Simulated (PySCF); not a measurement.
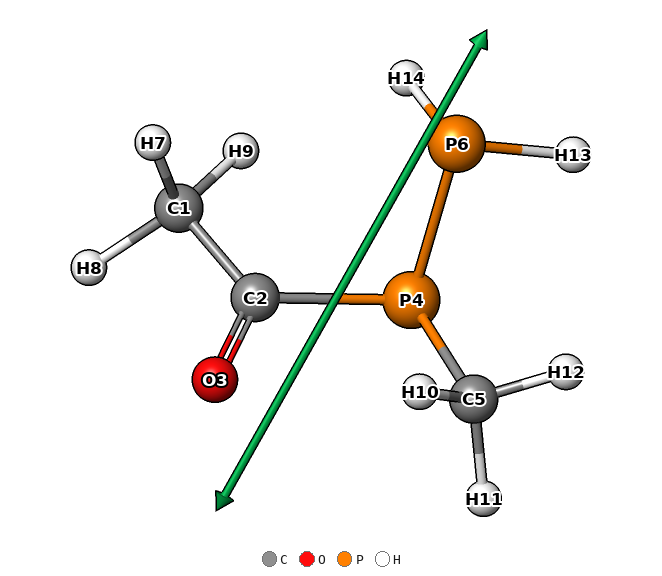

The double arrow shows the direction of the transition dipole to excited singlet state 3 (its length means nothing). Geometry: a distorted geometry made from a computed GFN2-xTB structure, not a minimum. Method: TDDFT ωB97X-D/def2-SVPD, vertical, gas phase, core orbitals frozen in the response (PySCF 2.14.0).

### Give its energy, strength and character.

5.37 eV (231 nm), oscillator strength 0.051, mainly HOMO → LUMO+1 (weight 0.89); transition dipole 1.59 D.

Timing: the TDDFT wB97X-D/def2-SVPD run behind this (14 atoms in its input) needed 33 s of wall time on one thread (processor not recorded).
